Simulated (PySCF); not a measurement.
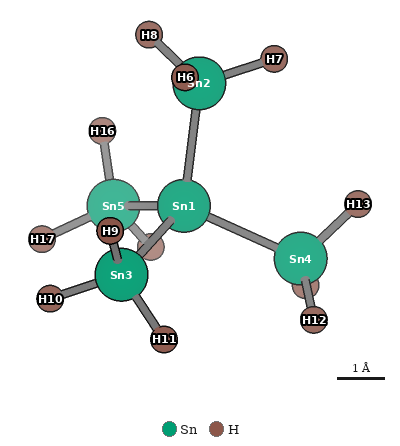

Figure 1. The structure as given in the input (ball-and-stick view, seen at a tilt; atoms are numbered from 1 in the order of the input). Sticks mark near contacts. Bond lengths as drawn: H–Sn 1.71 to 1.72 Å and Sn–Sn 2.79 Å.

# Excited-state calculation of Sn5H12

The run: excited-state calculation of Sn5H12 (Sn(SnH3)4). Method and program: TDDFT PBE0/def2-SVPD, vertical, gas phase, core orbitals frozen in the response (PySCF 2.14.0).

The geometry comes from this level: PBE0-D3(BJ)/def2-SVP.

### The input
```
{"job": {"kind": "uv", "xc": "PBE0", "basis": "def2-SVPD", "ip": false, "nstates": 10}, "charge": 0, "multiplicity": 1}
Sn    -0.005515    -0.005857     0.004833
Sn     1.537395     1.256934    -1.945103
Sn     1.575354    -1.802588     1.441475
Sn    -2.099463    -1.379559    -1.227704
Sn    -1.021520     1.921599     1.748938
H      3.027687     0.436396    -2.169653
H      0.698585     1.276611    -3.442694
H      1.870377     2.876827    -1.487148
H      3.152378    -1.893654     0.770961
H      1.709110    -1.307598     3.079281
H      0.882840    -3.372709     1.404629
H     -1.955843    -3.067694    -0.956871
H     -2.070119    -1.098183    -2.920342
H     -3.610232    -0.852601    -0.610864
H     -2.722805     1.757825     1.903613
H     -0.679167     3.497379     1.161910
H     -0.317622     1.756284     3.304998
```

The first line tells a small driver script what to run in PySCF; the rest is the geometry in Å.

Run on 1 CPU thread, shared host.

Command:
```bash
OMP_NUM_THREADS=1 python <driver script> task.json out
```

### Log
```
coarse grid: 69800 points
cycle   1  E = -1067.9147417526  dE = -1.083e+02  |g| = 6.173e+00  |ddm| = 2.996e+01
cycle   2  E = -992.1423478172  dE =  7.577e+01  |g| = 1.097e+01  |ddm| = 2.480e+02
cycle   3  E = -1074.4268853766  dE = -8.228e+01  |g| = 3.617e+00  |ddm| = 2.475e+02
cycle   4  E = -1078.5589264037  dE = -4.132e+00  |g| = 6.983e-01  |ddm| = 2.374e+01
cycle   5  E = -1078.4898330043  dE =  6.909e-02  |g| = 6.821e-01  |ddm| = 2.692e+00
cycle   6  E = -1078.6742712523  dE = -1.844e-01  |g| = 1.808e-01  |ddm| = 9.993e-01
cycle   7  E = -1078.6860377893  dE = -1.177e-02  |g| = 5.331e-02  |ddm| = 4.937e-01
cycle   8  E = -1078.6867437486  dE = -7.060e-04  |g| = 3.197e-03  |ddm| = 1.379e-01
cycle   9  E = -1078.6867463092  dE = -2.561e-06  |g| = 2.113e-03  |ddm| = 1.059e-02
final grid: 134688 points
cycle  10  E = -1078.6867709172  dE =  6.485e-07  |g| = 2.519e-03  |ddm| = 9.595e-03
cycle  11  E = -1078.6867697406  dE =  1.177e-06  |g| = 3.043e-03  |ddm| = 1.055e-02
cycle  12  E = -1078.6867734114  dE = -3.671e-06  |g| = 7.437e-05  |ddm| = 5.749e-03
cycle  13  E = -1078.6867734139  dE = -2.493e-09  |g| = 1.919e-05  |ddm| = 1.693e-04
cycle  14  E = -1078.6867734140  dE = -1.137e-10  |g| = 2.206e-06  |ddm| = 4.510e-05
```

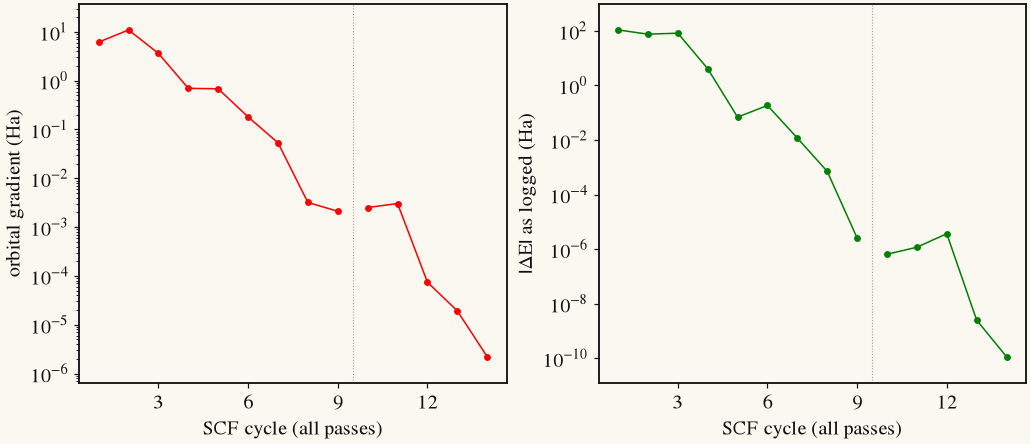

Figure 2. Convergence of the self-consistent field: orbital gradient and size of the energy change against the SCF cycle. The dotted line marks the change from a coarse to the final integration grid. The first 9 cycles use a coarse grid, the final grid takes over at cycle 10, and the field converges after 14 cycles in all.

```
converged SCF energy = -1078.6867734140

Static polarisability (au): isotropic 244.074, principal 243.320 244.287 244.614

Singlet excitations
state   eV       nm        f      main configurations
  1   5.0963    243.3   0.11468   H->L 0.71, H-1->L 0.08
  2   5.1014    243.0   0.10867   H-1->L 0.71
  3   5.1113    242.6   0.01212   H-1->L+1 0.31, H->L+2 0.30, H->L+1 0.15
  4   5.1163    242.3   0.09239   H-2->L 0.54, H->L+3 0.17, H->L+2 0.12
  5   5.1217    242.1   0.02230   H-2->L+1 0.52, H->L+3 0.23, H-2->L 0.14
  6   5.1276    241.8   0.00499   H-2->L+2 0.48, H-1->L+3 0.37
  7   5.2273    237.2   0.00044   H->L+1 0.29, H->L+2 0.22, H->L+3 0.16
  8   5.2395    236.6   0.00001   H-1->L+3 0.40, H-2->L+2 0.25, H-2->L+1 0.18
  9   5.3510    231.7   0.00091   H-2->L+3 0.32, H-1->L+2 0.26, H->L+1 0.23
 10   5.6408    219.8   0.61239   H-1->L+1 0.28, H-2->L+3 0.17, H->L+2 0.13

Triplet excitations (Tamm-Dancoff, eV): 4.4273 4.4318 4.4353 4.7005
```

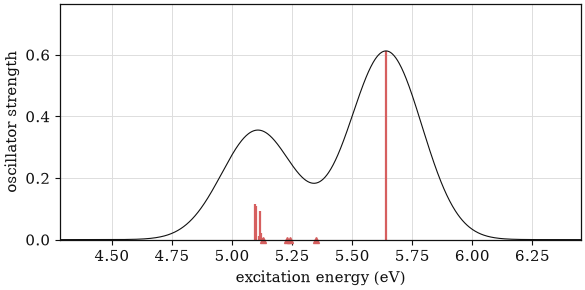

Figure 3. Computed excitations as sticks (degenerate states added up, dark ones marked on the axis), with a Gaussian envelope of 0.35 eV full width at half maximum, scaled to the tallest. Of the 10 states the lowest lies at 5.10 eV (f = 0.115); the strongest line is at 5.64 eV, or 220 nm (f = 0.612).

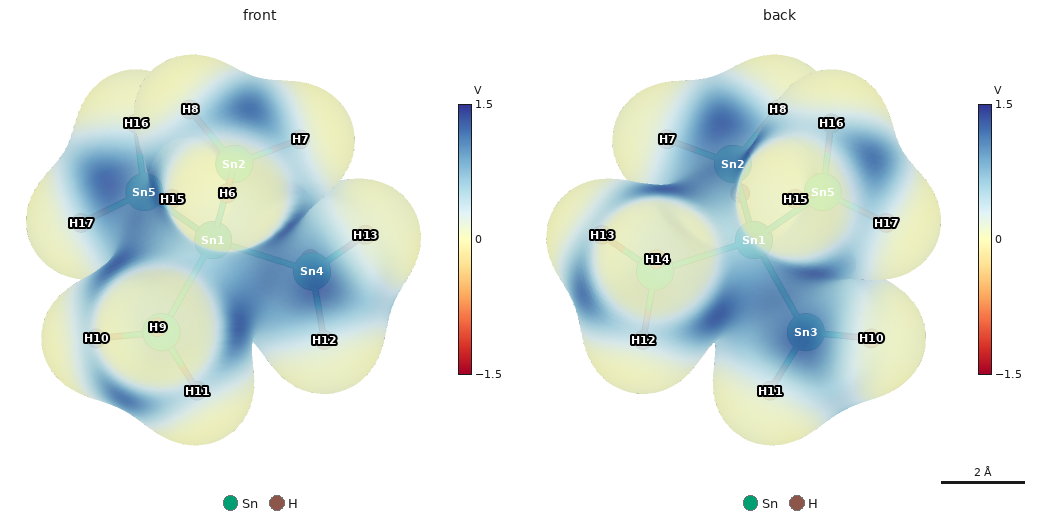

Figure 4. The molecular electrostatic potential painted on the density surface at 0.002 e/bohr³, seen face on and from behind; the colour scale runs from red (negative) to blue (positive).

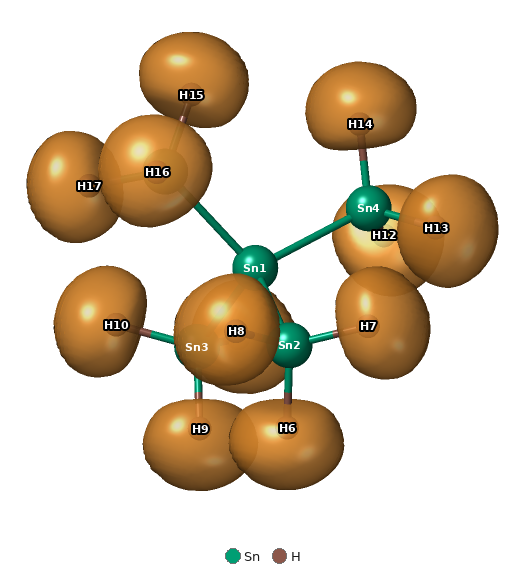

Figure 5. Isosurface of the ELF at 0.85 (orange), seen from the side. Core shells and regions of very low density are left out. Values along some short contacts: Sn–Sn (2.79 Å): the ELF peaks at about 0.70 between the atoms. Sn–H (1.71 Å): the ELF climbs to about 1 towards the hydrogen, as it does in any bond to H.

### Results in brief

```json
{"quantity": "outcome", "value": "converged"}
{"quantity": "total energy", "value": "−1078.686773 hartree"}
{"quantity": "HOMO", "value": "−7.31 eV"}
{"quantity": "LUMO", "value": "−1.39 eV"}
{"quantity": "dipole moment", "value": "0.03 D"}
{"quantity": "mean polarisability", "value": "244.07 a.u."}
{"quantity": "lowest singlet excitation", "value": "5.10 eV"}
{"quantity": "wall time", "value": "4.2 min"}
{"quantity": "peak memory", "value": "1.5 GiB"}
```

Spin–orbit coupling is left out, which matters for the heavy atoms.

Hardware: one thread of AMD EPYC. The machine was shared with other jobs.
